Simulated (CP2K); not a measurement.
**GFN1-xTB run of C3H4F4 (SMILES FCC(F)C(F)F)**

Aim: the vertical electron affinity of C3H4F4 at GFN1-xTB, from 2 runs. 

The results are computed with CP2K 2026.2.

### Step 1. The molecule

The species is C3H4F4 (11 atoms), meant as a singlet with charge 0. SMILES: `FCC(F)C(F)F`. The shape comes from a force field and isn't a relaxed structure. This is one conformer, not always the lowest.

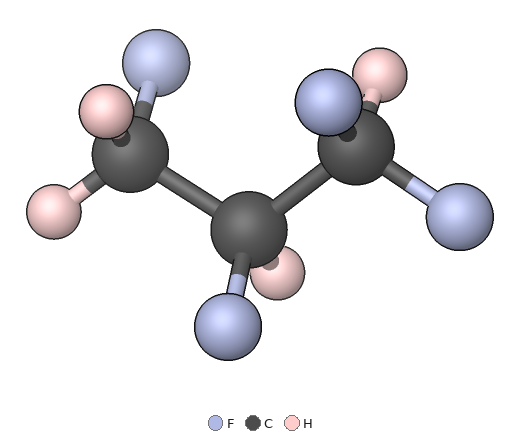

Viewed from a chosen angle; fluorine light blue, carbon dark grey, hydrogen pink.

### Step 2. Energy and gradient at GFN1-xTB

calc.inp

```
&GLOBAL
 PROJECT calc
 RUN_TYPE ENERGY_FORCE
 PRINT_LEVEL MEDIUM
&END GLOBAL

&FORCE_EVAL
 METHOD QS
 &DFT
  &QS
   METHOD XTB
   EPS_DEFAULT 1.0E-10
   &XTB
    GFN_TYPE TBLITE
    &TBLITE
     METHOD GFN1
    &END TBLITE
    CHECK_ATOMIC_CHARGES F
   &END XTB
  &END QS
  &POISSON
   PERIODIC NONE
   POISSON_SOLVER ANALYTIC
  &END POISSON
  &SCF
   SCF_GUESS ATOMIC
   EPS_SCF 1.0E-06
   MAX_SCF 150
   ADDED_MOS 8
   &DIAGONALIZATION
    ALGORITHM STANDARD
   &END DIAGONALIZATION
   &MIXING
    METHOD DIRECT_P_MIXING
    ALPHA 0.4
   &END MIXING
  &END SCF
  &PRINT
   &MOMENTS
    PERIODIC F
    REFERENCE COM
    MAX_MOMENT 1
   &END MOMENTS
   &MO ON
    ENERGIES T
    OCCUPATION_NUMBERS T
    NDIGITS 6
    &EACH
     QS_SCF 0
    &END EACH
    ADD_LAST NUMERIC
   &END MO
   &HIRSHFELD OFF
   &END HIRSHFELD
  &END PRINT
 &END DFT
 &SUBSYS
  &CELL
   ABC 20.4 19.5 19
   PERIODIC NONE
  &END CELL
  &COORD
   F      9.348850    11.475250     8.918400
   C      8.978950    10.287150     9.435900
   C     10.075250     9.274450     9.102800
   F      9.740750     8.024750     9.576100
   C     11.443450     9.722650     9.680500
   F     11.397150     9.743650    11.017500
   F     12.387950     8.809450     9.338800
   H      8.938450    10.374950    10.542900
   H      8.012050     9.962750     9.080100
   H     10.161850     9.176150     7.982500
   H     11.772250    10.639850     9.291500
  &END COORD
 &END SUBSYS
 &PRINT
  &FORCES ON
  &END FORCES
 &END PRINT
&END FORCE_EVAL
```

Started as:

```bash
OMP_NUM_THREADS=1 cp2k.psmp -i calc.inp -o calc.out
```

What it wrote:

```text
CP2K| version string:                                       CP2K version 2026.2
[...]
 GLOBAL| Method name                                                        CP2K
[...]
 GLOBAL| Run type                                                   ENERGY_FORCE
[...]
                             - Atoms:                                         11
[...]
                             - Spherical basis functions:                     36
[...]
 Number of electrons:                                                         44
[...]
  *** SCF run converged in    11 steps ***
[...]
  Fermi energy:                                                -0.18801091728807
[...]
 TB_DIPOLE| Moment [Debye]         -1.59958486       1.41783714      -1.32147252
 TB_DIPOLE| Derivative [a.u.]       0.00000000       0.00000000       0.00000000
[...]
 ENERGY| Total FORCE_EVAL ( QS ) energy [hartree]            -29.067147854979940
 FORCES| Atomic forces [hartree/bohr]
 FORCES|   Atom     x               y               z               |f|
 FORCES|      1 -1.12715325E-03  5.94658248E-03 -5.51122389E-03   8.18571355E-03
 FORCES|      2  9.43899837E-03 -1.50480041E-02  2.96589404E-02   3.45715181E-02
 FORCES|      3  6.56519029E-03 -6.32434074E-03 -2.01749414E-02   2.21388182E-02
 FORCES|      4  9.94764860E-04  1.42195080E-02 -1.08245192E-03   1.42953023E-02
 FORCES|      5 -1.12347583E-02 -4.30654324E-02  2.60800997E-03   4.45831020E-02
 FORCES|      6 -2.16483290E-03  4.70661188E-03  3.42154626E-03   6.20851638E-03
 FORCES|      7 -3.25648963E-03  5.06190516E-04 -8.58572576E-04   3.40559839E-03
 FORCES|      8 -1.68405893E-03  3.71677026E-03 -7.04177579E-03   8.13861425E-03
 FORCES|      9 -6.53645198E-03  1.60201609E-03 -8.14894396E-03   1.05686777E-02
 FORCES|     10  1.58180796E-03  4.29749630E-04  1.55873188E-02   1.56732673E-02
 FORCES|     11  7.42298352E-03  3.33103484E-02 -8.45790585E-03   3.51598658E-02
 FORCES| Sum     1.40512602E-16  1.87350135E-16 -7.45931095E-17
 FORCES| Total atomic force                                       2.45780382E-16
[...]
```

Wall time 0.82 s (1 thread of Intel Xeon 6975P-C (Granite Rapids), shared host); peak memory 0.19 GiB.

### Step 3. The doublet anion at the same level

run.inp

```
&GLOBAL
   PROJECT run
   RUN_TYPE ENERGY_FORCE
   PRINT_LEVEL MEDIUM
&END GLOBAL
&FORCE_EVAL
   METHOD Quickstep
   &DFT
      CHARGE -1
      MULTIPLICITY 2
      LSD T
      &QS
         METHOD XTB
         EPS_DEFAULT 1.0E-10
         &XTB
            GFN_TYPE TBLITE
            &TBLITE
               METHOD GFN1
            &END TBLITE
            CHECK_ATOMIC_CHARGES F
         &END XTB
      &END QS
      ! isolated system
      &POISSON
         PERIODIC NONE
         POISSON_SOLVER ANALYTIC
      &END POISSON
      ! SCF settings
      &SCF
         SCF_GUESS ATOMIC
         EPS_SCF 1.0E-06
         MAX_SCF 150
         ADDED_MOS 2
         &DIAGONALIZATION
            ALGORITHM STANDARD
         &END DIAGONALIZATION
         &MIXING
            METHOD DIRECT_P_MIXING
            ALPHA 0.4
         &END MIXING
         &SMEAR ON
            METHOD FERMI_DIRAC
            ELECTRONIC_TEMPERATURE [K] 300
         &END SMEAR
      &END SCF
      ! extra output
      &PRINT
         &MOMENTS
            PERIODIC F
            REFERENCE COM
            MAX_MOMENT 1
         &END MOMENTS
         &MO ON
            ENERGIES T
            OCCUPATION_NUMBERS T
            NDIGITS 6
            &EACH
               QS_SCF 0
            &END EACH
            ADD_LAST NUMERIC
         &END MO
         &HIRSHFELD OFF
         &END HIRSHFELD
      &END PRINT
   &END DFT
   &SUBSYS
      ! vacuum box
      &CELL
         ABC [angstrom] 20.4 19.5 19
         PERIODIC NONE
      &END CELL
      &COORD
         F      9.348850    11.475250     8.918400
         C      8.978950    10.287150     9.435900
         C     10.075250     9.274450     9.102800
         F      9.740750     8.024750     9.576100
         C     11.443450     9.722650     9.680500
         F     11.397150     9.743650    11.017500
         F     12.387950     8.809450     9.338800
         H      8.938450    10.374950    10.542900
         H      8.012050     9.962750     9.080100
         H     10.161850     9.176150     7.982500
         H     11.772250    10.639850     9.291500
      &END COORD
   &END SUBSYS
   &PRINT
      &FORCES ON
      &END FORCES
   &END PRINT
&END FORCE_EVAL
```

Started as:

```bash
OMP_NUM_THREADS=1 cp2k.psmp run.inp > run.out
```

What it wrote:

```text
CP2K| version string:                                       CP2K version 2026.2
[...]
 GLOBAL| Method name                                                        CP2K
[...]
 GLOBAL| Run type                                                   ENERGY_FORCE
[...]
                             - Atoms:                                         11
[...]
                             - Spherical basis functions:                     36
[...]
 Number of electrons:                                                         23
[...]
  *** SCF run converged in    21 steps ***
[...]
  Fermi energy:                                                 0.07428068474708
[...]
 TB_DIPOLE| Moment [Debye]          1.22767173      -0.41996534      -0.18667744
 TB_DIPOLE| Derivative [a.u.]       0.00000000       0.00000000       0.00000000
[...]
 ENERGY| Total FORCE_EVAL ( QS ) energy [hartree]            -29.109796530688463
 FORCES| Atomic forces [hartree/bohr]
 FORCES|   Atom     x               y               z               |f|
 FORCES|      1  4.63567641E-03  2.63819603E-02 -1.55859489E-02   3.09906297E-02
 FORCES|      2  8.56116475E-03 -2.73167624E-02  3.29682345E-02   4.36623813E-02
 FORCES|      3  5.82910487E-03  1.18608214E-02 -2.49883298E-02   2.82679001E-02
 FORCES|      4 -2.34597967E-04 -9.75783307E-03  6.63945735E-03   1.18047760E-02
 FORCES|      5 -2.41784449E-02 -3.07792658E-02 -9.64775435E-03   4.03117795E-02
 FORCES|      6  1.84044579E-04  1.43604117E-03  1.76445143E-02   1.77038124E-02
 FORCES|      7  8.16565141E-03 -1.02279577E-02  6.34717764E-04   1.31031236E-02
 FORCES|      8 -8.20591744E-03  8.07183472E-04 -6.55363675E-03   1.05327480E-02
 FORCES|      9 -8.31466840E-03  2.43365677E-03 -8.04804473E-04   8.70081066E-03
 FORCES|     10  7.17719591E-03  3.75052416E-03  1.32936467E-02   1.55659762E-02
 FORCES|     11  6.38079083E-03  3.14116316E-02 -1.36000965E-02   3.48190711E-02
 FORCES| Sum    -5.81132364E-17  1.38777878E-16  2.37657116E-16
 FORCES| Total atomic force                                       2.81278070E-16
[...]
```

Wall time 0.86 s (1 thread of Intel Xeon 6975P-C (Granite Rapids), shared host); peak memory 0.19 GiB.

### Step 4. Outcome

Level: GFN1-xTB.

| quantity | value |
| --- | --- |
| singlet C3H4F4: total energy | -29.06715 Eh |
| singlet C3H4F4: dipole moment (from atomic charges alone) | 2.51 D |
| singlet C3H4F4: HOMO energy | -13.53 eV |
| singlet C3H4F4: LUMO energy | -4.24 eV |
| singlet C3H4F4: HOMO–LUMO gap | 9.29 eV |
| singlet C3H4F4: largest force on an atom | 2.293 eV/Å |
| doublet anion: total energy | -29.10980 Eh |
| doublet anion: HOMO energy (highest over α and β) | 1.87 eV |
| doublet anion: LUMO energy (lowest over α and β) | 2.18 eV |
| doublet anion: largest force on an atom | 2.245 eV/Å |
| vertical electron affinity (to the doublet anion) | 1.161 eV |

In words: At fixed nuclei the extra electron is bound by 1.16 eV (112 kJ/mol). The largest force (singlet C3H4F4) is 2.29 eV/Å: the shape isn't a stationary point for this species at this level. A minimal valence basis can't be trusted even for the sign of an electron affinity. xTB total energies overstate such differences by several eV unless an empirical shift is taken off; none is applied here. Mulliken charges (singlet C3H4F4) run from -0.27 on F1 to +0.43 on C5. Mulliken charges (doublet anion) run from -0.33 on F1 to +0.45 on C5.
